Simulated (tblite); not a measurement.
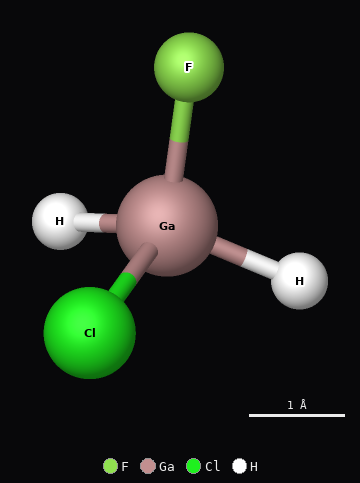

Figure 1. The structure as given in the input (ball-and-stick view, seen at an oblique angle). Sticks mark near contacts. Bond lengths as drawn: Cl–Ga 2.29 Å, F–Ga 1.79 Å and Ga–H 1.55 Å.

GaH2ClF (charge −1): frequency calculation

The run: frequency calculation of GaH2ClF, charge −1, SMILES [F][GaH2-][Cl]. Method and program: GFN1-xTB, R-SCC (tblite 0.8.0).

The geometry was optimised with GFN1-xTB.

## Input file (run.py)
```python
"""GFN1-xTB harmonic vibrations"""
import json
import numpy as np
from tblite.interface import Calculator
from tblite.interface import symbols_to_numbers
from ase.data import atomic_masses

symbols = list(map(str, np.loadtxt("start.xyz", skiprows=2, usecols=0, dtype=str, ndmin=1)))
numbers = np.array(symbols_to_numbers(symbols))
positions = np.loadtxt("start.xyz", skiprows=2, usecols=(1, 2, 3), ndmin=2) / 0.5291772

calculator = Calculator("GFN1-xTB", numbers, positions, charge=-1, uhf=0)
calculator.set("verbosity", 0)
calculator.set("accuracy", 0.01)
res = calculator.singlepoint()
h = 0.005  # bohr
n = positions.size
H, D = np.zeros((n, n)), np.zeros((n, 3))
for a in range(n):
    g, d = [], []
    for sign in (1, -1):
        x = positions.ravel().copy()
        x[a] += sign * h
        calculator.update(x.reshape(-1, 3))
        y = calculator.singlepoint()
        g.append(y.get('gradient').ravel())
        d.append(y.get('dipole'))
    H[a], D[a] = (g[0] - g[1]) / (2 * h), (d[0] - d[1]) / (2 * h)
mass = np.repeat(atomic_masses[numbers], 3)
H = (H + H.T) / 2 / np.sqrt(np.outer(mass, mass))
# project out translations and rotations
com = positions - atomic_masses[numbers] @ positions / atomic_masses[numbers].sum()
T = [np.tile(v, len(numbers)) for v in np.eye(3)] + [np.cross(com, v).ravel() for v in np.eye(3)]
U, sv, _ = np.linalg.svd((np.array(T) * np.sqrt(mass)).T)
Q = U[:, (sv > 1e-3 * sv.max()).sum():]
w, V = np.linalg.eigh(Q.T @ H @ Q)
freq = np.sign(w) * np.sqrt(np.abs(w)) * 5140.487
inten = (((Q @ V).T / np.sqrt(mass)) @ D) ** 2
inten = inten.sum(axis=1) * 974.88
print(f"E = {res.get('energy'):.8f} Eh, max gradient {np.abs(res.get('gradient')).max():.2e} Eh/bohr")
print("mode   frequency/cm^-1   IR/(km/mol)")
for i, (v, s) in enumerate(zip(freq, inten), 1):
    print(f"{i:4d} {v:14.2f} {s:14.3f}")
zpe = freq[freq > 0].sum() / 2 / 219474.63
print(f"imaginary modes: {(freq < -10).sum()}, zero-point energy {zpe:.6f} Eh = {zpe * 627.5095:.4f} kcal/mol")
out = {k: np.asarray(res.get(k)).tolist() for k in ("energy", "gradient", "charges", "dipole", "orbital-energies", "orbital-occupations")}
out.update(symbols=symbols, positions=(positions * 0.529177210903).tolist(), frequencies=freq.tolist(), intensities=inten.tolist(), zpe=zpe)
json.dump(out, open("results.json", "w"))
```

## File start.xyz
```
5

F     -1.169148     0.161696     1.281109
Ga    -0.098725     0.116904    -0.157574
Cl     1.669969    -1.153321     0.544053
H     -0.828536    -0.675139    -1.266031
H      0.426441     1.549860    -0.401557
```

Launch command:
```bash
python run.py
```

## What the program printed
```
E = -12.18100955 Eh, max gradient 2.97e-05 Eh/bohr
mode   frequency/cm^-1   IR/(km/mol)
   1         145.70          9.408
   2         273.03        147.641
   3         420.62        157.750
   4         469.13        187.939
   5         540.88          0.416
   6         661.45        392.178
   7         732.12        364.020
   8        1884.59        860.290
   9        1971.34        183.598
imaginary modes: 0, zero-point energy 0.016172 Eh = 10.1483 kcal/mol
```

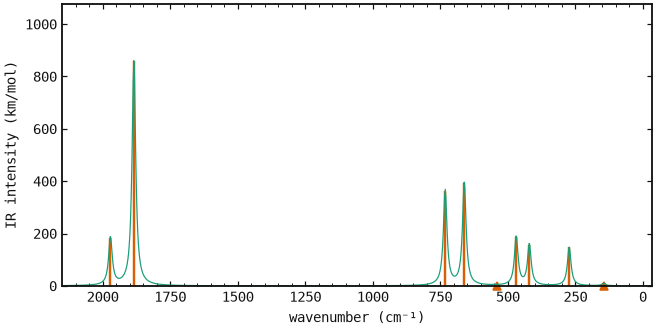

Figure 2. Harmonic infrared spectrum, unscaled: sticks (degenerate modes added up, dark ones marked on the axis) with a Lorentzian envelope of 16 cm⁻¹ full width, scaled to the tallest stick. 9 modes from 146 to 1971 cm⁻¹, none imaginary. The strongest line is at 1885 cm⁻¹ (860 km/mol). All modes, in cm⁻¹ (km/mol): 146 (9.4), 273 (148), 421 (158), 469 (188), 541 (0.4), 661 (392), 732 (364), 1885 (860), 1971 (184).

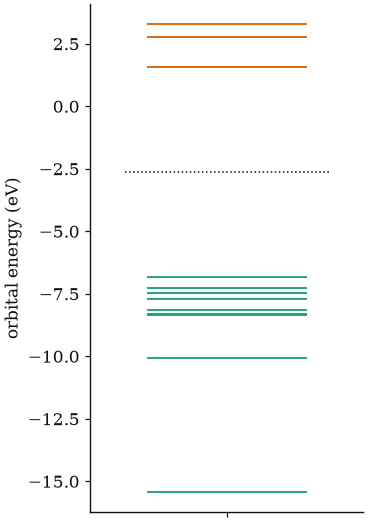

Figure 3. Orbital energies near the frontier; the dotted line parts filled from empty levels, and levels within 0.02 eV of each other stand side by side. Highest filled −6.82 eV, lowest empty 1.58 eV, 8.40 eV apart.

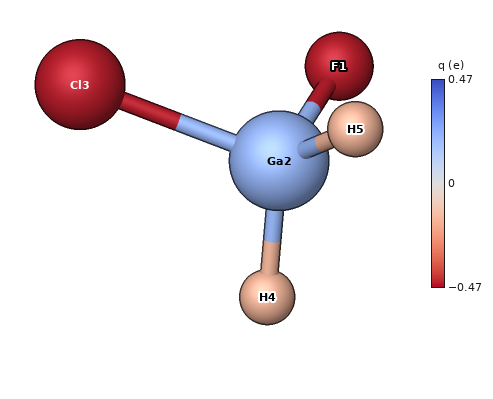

Figure 4. Mulliken charges, as the colour of each atom (ball-and-stick view, seen at a tilt; atoms are numbered from 1 in the order of the input). By element: F −0.45, Ga +0.20, Cl −0.45 and H −0.15 e.

## Key numbers

```tsv
quantity	value
outcome	converged
total energy	−12.181010 hartree
basis functions	26
largest force	0.002 eV/Å
HOMO	−6.82 eV
LUMO	1.58 eV
zero-point energy	0.016172 hartree
wavenumbers, lowest and highest	146 and 1971 cm⁻¹
hardware	1 thread of Intel Xeon @ 2.70GHz, 189 GiB of memory available, shared host
peak memory	0.067 GiB
```

Timing: the tblite run behind this (5 atoms in its input) took 0.44 s on one thread of Intel Xeon at 2.7 GHz. The machine was shared with other jobs, which can slow a run.
